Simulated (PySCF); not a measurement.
Run report: CHF3O2Si, geometry relaxation

CHF3O2Si, multiplicity 3, computed with PBE0-D3(BJ)/def2-SVP geometry optimisation, gas phase (PySCF 2.14.0).

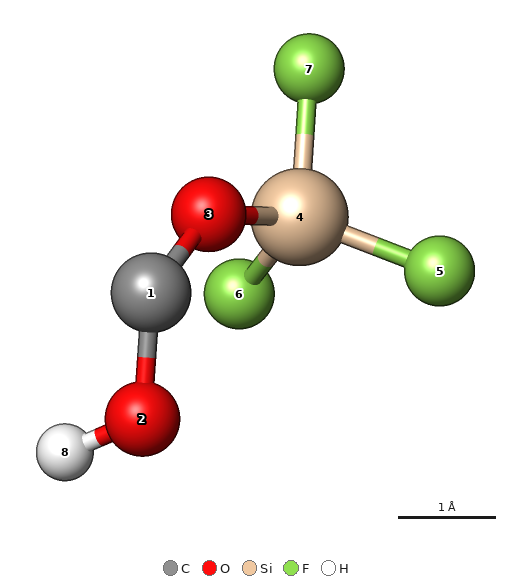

**Figure 1.** The starting structure (ball-and-stick view, seen at a tilt; atoms are numbered from 1 in the order of the input).

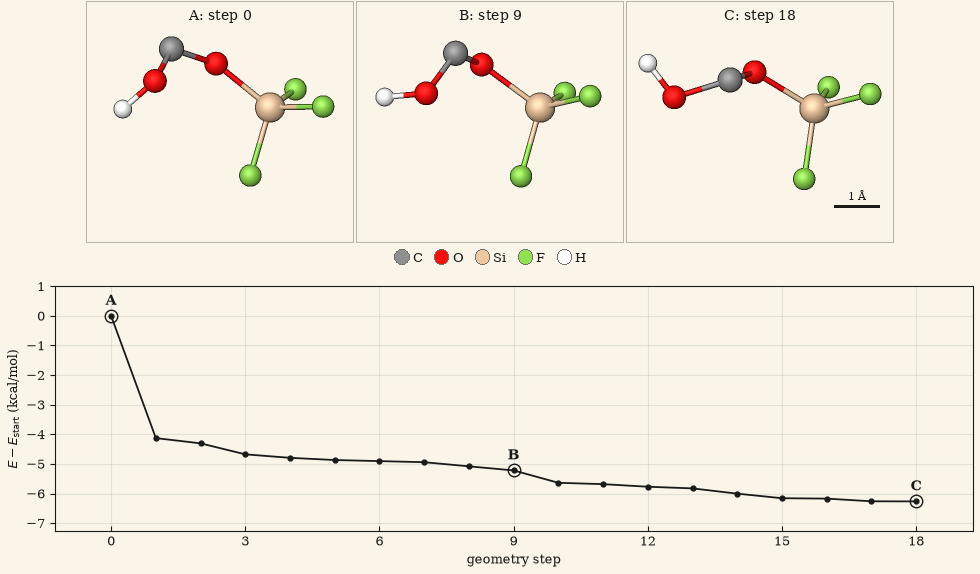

**Figure 2.** Frames of the relaxation (ball-and-stick view, seen at a tilt) above the curves, on which the letters mark them (steps are counted from 0).

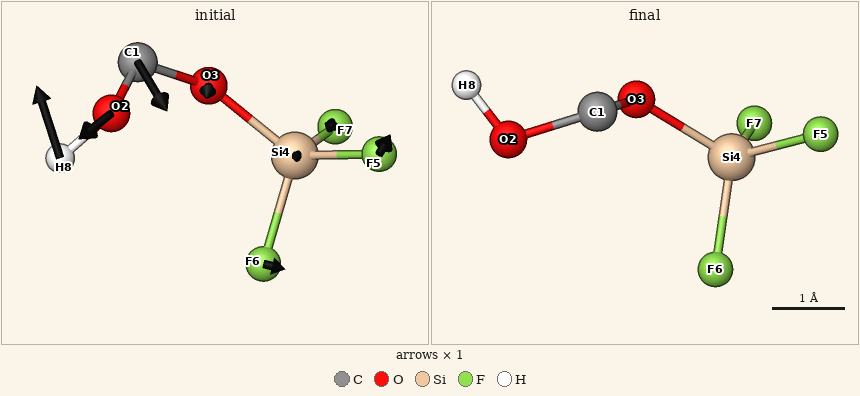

**Figure 3.** Before (left) and after (right) the relaxation, at one scale (ball-and-stick view, seen at a tilt). The black arrows give the displacements, at true length. The atom that moves furthest after the best rigid fit is H8 (1.08 Å). By element the largest moves are H 1.08 Å, C 0.97 Å, O 0.67 Å, F 0.37 Å, Si 0.13 Å. Distances before and after: O3–Si4 1.569 → 1.640 Å, Si4–F5 1.558 → 1.591 Å, C1–O3 1.374 → 1.358 Å, C1–O2 1.309 → 1.321 Å. Among the angles that change: C1–O3–Si4 142.6° → 122.6°, O3–Si4–F5 119.3° → 111.3°, C1–O2–H8 115.7° → 111.0°. The energy falls by 6.26 kcal/mol in 18 geometry steps. The largest force component goes from 2.2 to 0.016 eV/Å. (Atoms are counted from 1 in the order of the input.)

The input and output of the run follow.

**The input**
```
{"job": {"xc": "PBE0", "basis": "def2-SVP", "d3": "d3bj", "grid": 2, "kind": "geom", "shake": 0.01}, "charge": 0, "multiplicity": 3}
C      0.937943    -0.805301     1.167438
O      1.891332    -1.123319     0.329342
O     -0.201499    -0.106049     0.851783
Si    -0.853315     0.774508    -0.271110
F     -0.163047     2.105369    -0.693602
F     -1.076044    -0.015505    -1.627721
F     -2.291588     1.127741     0.316682
H      1.802293    -1.985997    -0.100711
```

The first line tells a small driver script what to run in PySCF; the rest is the geometry in Å.

Launched with:
```bash
OMP_NUM_THREADS=1 python <driver script> task.json out
```

**Output**
```
step   0  E = -777.18009433  max force = 0.042783
step   1  E = -777.18667065  max force = 0.005700
step   2  E = -777.18695399  max force = 0.004394
step   3  E = -777.18754433  max force = 0.003379
step   4  E = -777.18773238  max force = 0.002856
step   5  E = -777.18785077  max force = 0.001302
step   6  E = -777.18790856  max force = 0.000749
step   7  E = -777.18796916  max force = 0.001692
step   8  E = -777.18818967  max force = 0.007019
step   9  E = -777.18841151  max force = 0.004780
step  10  E = -777.18907536  max force = 0.003013
step  11  E = -777.18914906  max force = 0.002277
step  12  E = -777.18928770  max force = 0.002065
step  13  E = -777.18937760  max force = 0.001839
step  14  E = -777.18966006  max force = 0.004176
step  15  E = -777.18990559  max force = 0.003025
step  16  E = -777.18992695  max force = 0.000725
step  17  E = -777.19007154  max force = 0.000721
step  18  E = -777.19007695  max force = 0.000318
optimisation converged
```

**Trajectory as extended XYZ (Å, eV, eV/Å), 19 frames, from step=0 to step=18**
```
8
Properties=species:S:1:pos:R:3:forces:R:3 step=0 energy=-21148.14755
C     0.9379   -0.8053    1.1674   -1.1645   0.4307   0.1226
O     1.8913   -1.1233    0.3293    0.5055   0.4526  -0.3558
O    -0.2015   -0.1061    0.8518    2.1835  -1.7066   1.5541
Si   -0.8533    0.7745   -0.2711   -2.2000   0.1523  -0.7965
F    -0.1631    2.1054   -0.6936    0.9705   1.2455  -0.1323
F    -1.0760   -0.0155   -1.6277    0.0838  -0.4453  -0.3829
F    -2.2916    1.1277    0.3167   -0.1237   0.1639  -0.0524
H     1.8023   -1.9860   -0.1007   -0.2550  -0.2931   0.0432
8
Properties=species:S:1:pos:R:3:forces:R:3 step=1 energy=-21148.32651
C     0.9686   -0.7652    1.1476    0.1952  -0.0466   0.0059
O     1.8665   -1.0566    0.2175    0.0403  -0.0045  -0.0865
O    -0.1811   -0.1268    0.9098   -0.2472  -0.0703   0.2931
Si   -0.8934    0.7496   -0.2465    0.1194   0.0352  -0.2244
F    -0.0694    2.0662   -0.5937   -0.0387   0.0093  -0.0313
F    -1.0325   -0.1062   -1.5868   -0.0349   0.0648   0.0483
F    -2.3365    1.1560    0.2758   -0.0330   0.0159  -0.0306
H     1.7238   -1.9455   -0.1516   -0.0010  -0.0037   0.0254
8
Properties=species:S:1:pos:R:3:forces:R:3 step=2 energy=-21148.33421
C     0.9790   -0.7529    1.1477    0.1015   0.0476  -0.0636
O     1.8545   -1.0529    0.1973    0.0010  -0.0186  -0.0259
O    -0.1852   -0.1258    0.9264   -0.1577  -0.0874   0.2260
Si   -0.8885    0.7470   -0.2437    0.0787   0.0491  -0.1624
F    -0.0729    2.0681   -0.5930    0.0010  -0.0014  -0.0049
F    -1.0211   -0.1078   -1.5838   -0.0056   0.0061   0.0187
F    -2.3396    1.1523    0.2581   -0.0183   0.0000   0.0052
H     1.7200   -1.9566   -0.1369   -0.0006   0.0046   0.0070
8
Properties=species:S:1:pos:R:3:forces:R:3 step=3 energy=-21148.35028
C     1.0111   -0.6833    1.1436   -0.0718   0.1738  -0.1639
O     1.7884   -1.0310    0.1228   -0.0410  -0.0277   0.1193
O    -0.2057   -0.1163    0.9939    0.0464  -0.1007   0.0482
Si   -0.8665    0.7305   -0.2345   -0.0724   0.1070  -0.0133
F    -0.0633    2.0595   -0.5825    0.0570  -0.0278   0.0397
F    -0.9471   -0.1435   -1.5624    0.0475  -0.0932  -0.0359
F    -2.3465    1.1266    0.1903    0.0439  -0.0321   0.0437
H     1.6759   -1.9710   -0.0991   -0.0095   0.0008  -0.0378
8
Properties=species:S:1:pos:R:3:forces:R:3 step=4 energy=-21148.35540
C     1.0300   -0.6175    1.1346   -0.0917   0.1189  -0.1297
O     1.7371   -1.0163    0.0811   -0.0258  -0.0033   0.1469
O    -0.2203   -0.1060    1.0384    0.1182  -0.0694  -0.0574
Si   -0.8507    0.7165   -0.2302   -0.1309   0.1067   0.0336
F    -0.0487    2.0476   -0.5719    0.0493  -0.0340   0.0412
F    -0.8780   -0.1823   -1.5428    0.0356  -0.0837  -0.0396
F    -2.3488    1.0983    0.1410    0.0605  -0.0255   0.0408
H     1.6255   -1.9690   -0.0783   -0.0152  -0.0096  -0.0358
8
Properties=species:S:1:pos:R:3:forces:R:3 step=5 energy=-21148.35862
C     1.0287   -0.6085    1.1348   -0.0272   0.0607  -0.0477
O     1.7431   -1.0145    0.0908   -0.0234   0.0074   0.0669
O    -0.2233   -0.1079    1.0340    0.0567  -0.0599  -0.0456
Si   -0.8530    0.7151   -0.2339   -0.0511   0.0603   0.0297
F    -0.0389    2.0401   -0.5691    0.0178  -0.0190   0.0088
F    -0.8754   -0.1894   -1.5441    0.0076  -0.0293  -0.0111
F    -2.3479    1.0991    0.1427    0.0277  -0.0112   0.0072
H     1.6128   -1.9626   -0.0831   -0.0081  -0.0090  -0.0084
8
Properties=species:S:1:pos:R:3:forces:R:3 step=6 energy=-21148.36019
C     1.0321   -0.5921    1.1302    0.0250   0.0282   0.0374
O     1.7471   -1.0186    0.0970   -0.0018  -0.0145  -0.0133
O    -0.2251   -0.1119    1.0247   -0.0183  -0.0385  -0.0306
Si   -0.8565    0.7158   -0.2390    0.0166   0.0079   0.0133
F    -0.0341    2.0372   -0.5665   -0.0040   0.0004  -0.0114
F    -0.8757   -0.1891   -1.5500   -0.0138   0.0095   0.0073
F    -2.3495    1.0977    0.1427   -0.0061   0.0069  -0.0097
H     1.6079   -1.9676   -0.0672    0.0025  -0.0001   0.0070
8
Properties=species:S:1:pos:R:3:forces:R:3 step=7 energy=-21148.36184
C     1.0403   -0.5679    1.1195    0.0582   0.0126   0.0870
O     1.7512   -1.0318    0.1010    0.0080  -0.0293  -0.0589
O    -0.2264   -0.1175    1.0094   -0.0576  -0.0287  -0.0261
Si   -0.8621    0.7191   -0.2467    0.0530  -0.0298  -0.0035
F    -0.0365    2.0406   -0.5642   -0.0139   0.0136  -0.0217
F    -0.8819   -0.1794   -1.5626   -0.0241   0.0329   0.0209
F    -2.3538    1.0957    0.1422   -0.0297   0.0203  -0.0169
H     1.6154   -1.9873   -0.0266    0.0060   0.0083   0.0191
8
Properties=species:S:1:pos:R:3:forces:R:3 step=8 energy=-21148.36784
C     1.0929   -0.4115    0.9789    0.2692   0.0211   0.3609
O     1.8090   -1.1717    0.1713    0.0375  -0.1927  -0.2838
O    -0.2241   -0.1779    0.8453   -0.2830   0.0196  -0.0337
Si   -0.9143    0.7510   -0.3196    0.2523  -0.2846  -0.0935
F    -0.0659    2.0721   -0.5631   -0.0780   0.0865  -0.0513
F    -0.9886   -0.0664   -1.6873   -0.0631   0.1429   0.0460
F    -2.3826    1.0947    0.1629   -0.1682   0.1137  -0.0215
H     1.7198   -2.1190    0.3837    0.0334   0.0936   0.0769
8
Properties=species:S:1:pos:R:3:forces:R:3 step=9 energy=-21148.37388
C     1.0919   -0.4300    0.9949    0.1909   0.0385   0.2458
O     1.7985   -1.1666    0.1552    0.0366  -0.1468  -0.1911
O    -0.2215   -0.1688    0.8597   -0.2160  -0.0081  -0.0159
Si   -0.9105    0.7490   -0.3134    0.1790  -0.1904  -0.0786
F    -0.0744    2.0773   -0.5629   -0.0486   0.0675  -0.0440
F    -0.9819   -0.0681   -1.6812   -0.0488   0.1105   0.0610
F    -2.3821    1.0954    0.1621   -0.1171   0.0713  -0.0244
H     1.7263   -2.1168    0.3575    0.0240   0.0576   0.0473
8
Properties=species:S:1:pos:R:3:forces:R:3 step=10 energy=-21148.39194
C     1.1306   -0.3882    0.8377    0.1033   0.0826   0.0541
O     1.8309   -1.3336    0.2322   -0.0107  -0.0818  -0.0376
O    -0.2020   -0.2236    0.6904   -0.1549  -0.0205  -0.0586
Si   -0.9524    0.7693   -0.3829    0.0861  -0.0985  -0.0041
F    -0.1234    2.1109   -0.5830   -0.0144   0.0467  -0.0378
F    -1.1282    0.0669   -1.8037   -0.0057   0.0864   0.1166
F    -2.3894    1.1070    0.2042   -0.0156  -0.0181  -0.0287
H     1.8800   -2.1374    0.7771    0.0119   0.0031  -0.0039
8
Properties=species:S:1:pos:R:3:forces:R:3 step=11 energy=-21148.39395
C     1.1666   -0.3953    0.6654    0.0497  -0.0194  -0.0514
O     1.8353   -1.4870    0.3258   -0.0550   0.0540   0.0176
O    -0.1779   -0.2788    0.5392   -0.0730   0.0734  -0.0702
Si   -0.9740    0.7828   -0.4311    0.0232  -0.0418   0.1171
F    -0.1467    2.1302   -0.6037    0.0019   0.0123   0.0008
F    -1.2561    0.1813   -1.8774    0.0379  -0.0277   0.0122
F    -2.3710    1.1024    0.2583    0.0225  -0.0329  -0.0271
H     1.9700   -2.0641    1.0955   -0.0071  -0.0179   0.0011
8
Properties=species:S:1:pos:R:3:forces:R:3 step=12 energy=-21148.39772
C     1.1662   -0.3848    0.7331   -0.0457  -0.0786  -0.1062
O     1.8114   -1.4405    0.2586    0.0022   0.0583   0.0425
O    -0.1773   -0.2339    0.6257    0.0246   0.0620   0.0237
Si   -0.9586    0.7837   -0.3983   -0.0352   0.0291   0.0467
F    -0.1634    2.1487   -0.5868   -0.0037  -0.0149   0.0212
F    -1.1702    0.1309   -1.8331    0.0312  -0.0228  -0.0310
F    -2.3893    1.0843    0.2265    0.0323  -0.0254   0.0056
H     1.9274   -2.1168    0.9464   -0.0058  -0.0076  -0.0024
8
Properties=species:S:1:pos:R:3:forces:R:3 step=13 energy=-21148.40016
C     1.1784   -0.3803    0.7291   -0.0556  -0.0556  -0.0946
O     1.7926   -1.4389    0.2220    0.0048   0.0349   0.0394
O    -0.1649   -0.2041    0.6636    0.0636   0.0327   0.0695
Si   -0.9527    0.7877   -0.3785   -0.0399   0.0208  -0.0128
F    -0.1892    2.1700   -0.5705   -0.0115  -0.0147   0.0296
F    -1.1220    0.1135   -1.8090    0.0126  -0.0050  -0.0480
F    -2.3989    1.0569    0.2224    0.0236  -0.0098   0.0212
H     1.9027   -2.1333    0.8929    0.0023  -0.0033  -0.0043
8
Properties=species:S:1:pos:R:3:forces:R:3 step=14 energy=-21148.40785
C     1.2532   -0.3718    0.5632   -0.1001  -0.0028  -0.0299
O     1.7012   -1.5424    0.1408    0.0081  -0.0170   0.0337
O    -0.0685   -0.0965    0.7136    0.2148  -0.0407   0.1848
Si   -0.9427    0.8124   -0.3271   -0.0811  -0.0026  -0.1901
F    -0.3473    2.2753   -0.5103    0.0306  -0.0175   0.0502
F    -1.0049    0.1267   -1.7606   -0.0127   0.0110  -0.0925
F    -2.4114    0.9101    0.2644   -0.0807   0.0573   0.0567
H     1.8666   -2.1424    0.8879    0.0212   0.0123  -0.0129
8
Properties=species:S:1:pos:R:3:forces:R:3 step=15 energy=-21148.41453
C     1.2473   -0.3885    0.4674   -0.0520   0.0245   0.0142
O     1.6873   -1.6016    0.1835   -0.0097  -0.0412   0.0115
O    -0.0650   -0.1076    0.6798    0.1405  -0.0309   0.1197
Si   -0.9550    0.8139   -0.3393   -0.0364  -0.0461  -0.1555
F    -0.3376    2.2679   -0.5187    0.0068   0.0059   0.0273
F    -1.0478    0.1402   -1.7779   -0.0373   0.0337  -0.0309
F    -2.4100    0.9306    0.2839   -0.0340   0.0450   0.0258
H     1.9271   -2.0835    0.9932    0.0220   0.0092  -0.0120
8
Properties=species:S:1:pos:R:3:forces:R:3 step=16 energy=-21148.41511
C     1.2019   -0.4865    0.2779   -0.0119  -0.0034   0.0373
O     1.6428   -1.7300    0.3327   -0.0004  -0.0006  -0.0184
O    -0.0730   -0.1461    0.6067    0.0371   0.0150  -0.0290
Si   -0.9751    0.8139   -0.3708   -0.0334   0.0057   0.0093
F    -0.2834    2.2319   -0.5722   -0.0108   0.0237  -0.0098
F    -1.1868    0.1629   -1.8067   -0.0058   0.0075   0.0296
F    -2.3841    1.0239    0.3332    0.0317  -0.0366  -0.0306
H     2.1038   -1.8985    1.1710   -0.0066  -0.0114   0.0116
8
Properties=species:S:1:pos:R:3:forces:R:3 step=17 energy=-21148.41905
C     1.2371   -0.4299    0.3777   -0.0142   0.0136   0.0009
O     1.6588   -1.6752    0.2465    0.0002  -0.0143  -0.0022
O    -0.0569   -0.1141    0.6430    0.0363  -0.0145   0.0251
Si   -0.9648    0.8168   -0.3557   -0.0269   0.0105  -0.0371
F    -0.3272    2.2625   -0.5372    0.0068  -0.0035  -0.0023
F    -1.1139    0.1618   -1.7979   -0.0123   0.0078   0.0198
F    -2.3994    0.9644    0.3101    0.0138  -0.0014  -0.0047
H     2.0124   -2.0147    1.0855   -0.0037   0.0019   0.0005
8
Properties=species:S:1:pos:R:3:forces:R:3 step=18 energy=-21148.41919
C     1.2350   -0.4388    0.3584   -0.0039   0.0101   0.0037
O     1.6513   -1.6887    0.2566    0.0022  -0.0128  -0.0035
O    -0.0531   -0.1128    0.6386    0.0164  -0.0018   0.0074
Si   -0.9650    0.8186   -0.3568   -0.0128   0.0062  -0.0158
F    -0.3254    2.2631   -0.5411    0.0040  -0.0040  -0.0043
F    -1.1232    0.1641   -1.7979   -0.0070   0.0025   0.0124
F    -2.3957    0.9684    0.3161    0.0041   0.0017  -0.0011
H     2.0221   -2.0024    1.0981   -0.0029  -0.0020   0.0012
```

**Summary**

```tsv
quantity	value
outcome	converged
total energy	−777.190077 hartree
⟨S²⟩	2.004
dipole moment	2.34 D
point group	C1
hardware	1 CPU thread, shared host
wall time	3.2 min
peak memory	0.55 GiB
```

Hardware: one thread of Arm Neoverse V2. The machine was shared with other jobs.
